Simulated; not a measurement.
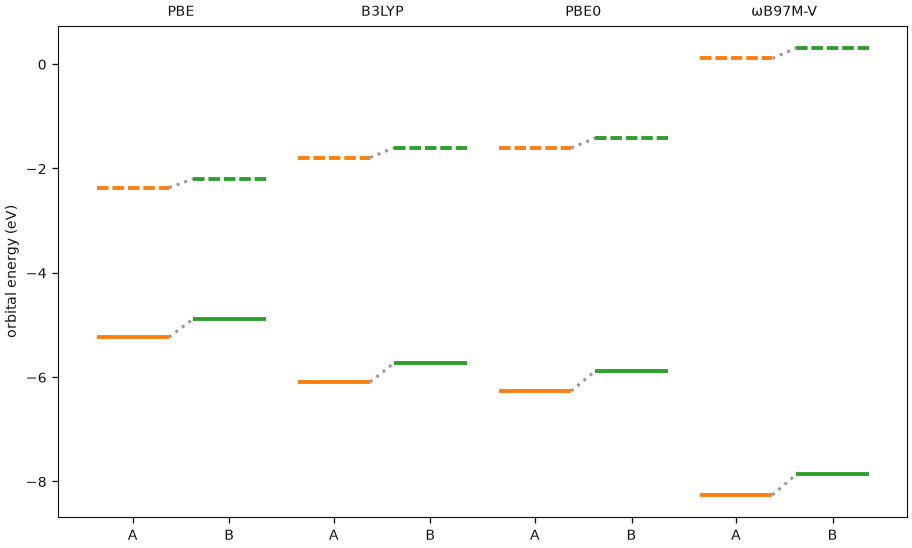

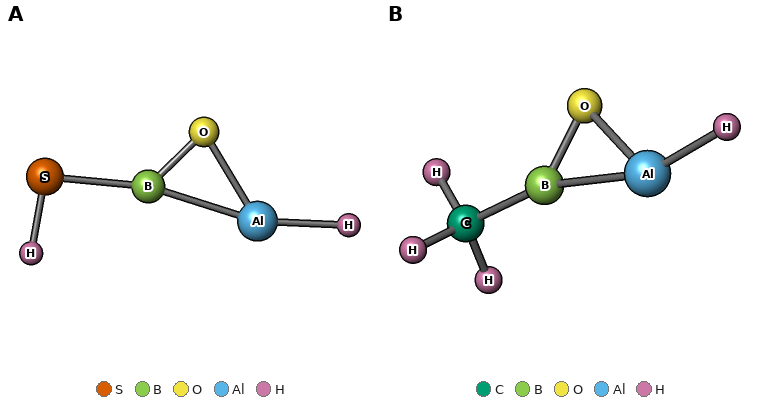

One change: A, AlBH₂SO (SMILES S[B]1[O][AlH]1), becomes B, CH₄AlBO (SMILES C[B]1[O][AlH]1). SH on B is replaced by CH₃. HOMO (solid) and LUMO (dashed) computed in def2-TZVPP at PBE0-D4/def2-TZVP geometries, both minima by their frequencies, gas phase. Empty levels above zero depend strongly on the basis.

What does the change do to HOMO and LUMO?

Answer. PBE: the HOMO rises by 0.35 eV, the LUMO rises by 0.17 eV, and the separation goes from 2.87 to 2.69 eV. B3LYP: the HOMO rises by 0.37 eV, the LUMO rises by 0.19 eV, and the separation goes from 4.31 to 4.12 eV. PBE0: the HOMO rises by 0.39 eV, the LUMO rises by 0.19 eV, and the separation goes from 4.66 to 4.46 eV. ωB97M-V: the HOMO rises by 0.40 eV, the LUMO rises by 0.20 eV, and the separation goes from 8.37 to 8.17 eV.

Do the functionals agree on the effect?

Answer. They agree on the direction for both levels; the HOMO shift lies between 0.35 and 0.40 eV and the LUMO shift between 0.17 and 0.20 eV, while the separations themselves differ by up to 5.5 eV between functionals.
